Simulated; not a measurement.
# ClH3Si···NH3: what the fields show

Input file:

```
crystal:
  periodic: [false, false, false]
  atoms:
    - { symbol: Si, position_ang: [0.0, 0.0, 0.0] }
    - { symbol: Cl, position_ang: [0.0, 0.0, 2.48] }
    - { symbol: H, position_ang: [1.3768, 0.0, -0.4862] }
    - { symbol: H, position_ang: [-0.6877, 1.1914, -0.4862] }
    - { symbol: H, position_ang: [-0.6877, -1.1914, -0.4862] }
    - { symbol: "N", position_ang: [-2.0118, 0.0, 0.6685] }
    - { symbol: H, position_ang: [-2.7319, -0.6071, 0.1822] }
    - { symbol: H, position_ang: [-2.2977, 0.6071, 1.489] }
    - { symbol: H, position_ang: [-1.4105, 0.0, 1.8139] }
basis:
  gaussian: { orbitals: def2-SVP }
hamiltonian:
  xc: pbe0
  dispersion: d4
relax:
  f_tol: 0.15
  max_steps: 25
  restrain:
    - { distance: [0, 5], at: 3.02, k: 30.0 }
    - { distance: [8, 1], at: 2.57, k: 30.0 }
    - { distance: [0, 1], at: 2.13, k: 30.0 }
    - { distance: [8, 5], at: 1.06, k: 30.0 }
output:
  orbitals: {}
```

Command:

```sh
dft run input.yaml --threads 1 --pin off --max-ram 2048MiB --backend cpu --events-out ev --progress --plain --runs-dir out
```

The fields are those of the run's last geometry, not of the input's.

Not at a stationary point (largest force 0.7 eV/Å).

Level of theory: RKS PBE0-D4/def2-SVP.

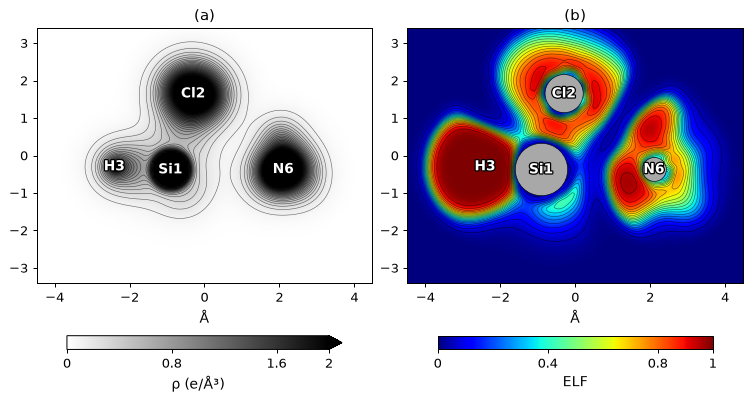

Figure 1. (a) total electron density; (b) electron localisation function on the plane of atoms Cl2, Si1 and H3. Grey discs cover the atomic cores in the ELF map.

Interpret the plot.

Atoms in the plane: Si, Cl, H and N.
Si1···N6 (3.01 Å): the density falls to about 0.09 e/Å³ on the way; the ELF is about 0.10 at the midpoint.
Si–Cl (2.12 Å): the density is about 0.77 e/Å³ at the midpoint; the ELF peaks at about 0.90 between the atoms (a shared but strongly polarised pair).
Si–H (1.50 Å): ρ at the midpoint is about 0.76 e/Å³; the ELF climbs to about 1 towards the hydrogen, as it does in any bond to H.
The ELF also peaks beside Cl2, away from the bonds: lone-pair regions.

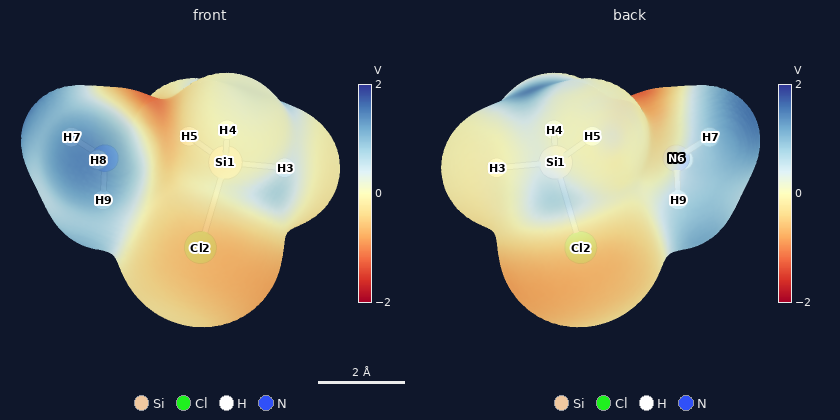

Figure 2. The molecular electrostatic potential painted on the density surface at 0.002 e/bohr³, seen from the front and from behind; red is negative and blue positive.

Describe the electrostatic potential map.

The most negative region (about −1.1 V, or −25 kcal/mol for a unit charge) lies over the gap between the two molecules, near Si1 and N6, the most positive (about +1.5 V, or +35 kcal/mol for a unit charge) over Si1, H7 and H8. N6 is a likely acceptor of a hydrogen bond.

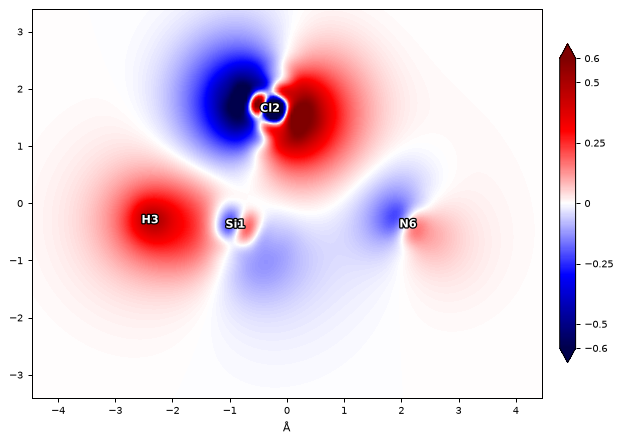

Figure 3. The HOMO−1 on the plane of atoms Cl2, Si1 and H3 (values in Å⁻³ᐟ²; the overall sign is arbitrary).

Describe this orbital and give its energy.

It lies mainly on Cl2 (about 70 %), Si1 (about 10 %) and H3 (about 10 %); largely a lone pair of Cl2. Its energy is −8.41 eV.

The PBE0-D4/def2-SVP relaxation behind this (9 atoms in its input) took 25 s on one thread of Arm Neoverse V2, with a peak memory of 0.15 GiB. The host was shared, so the time is rough. The program was a development build.
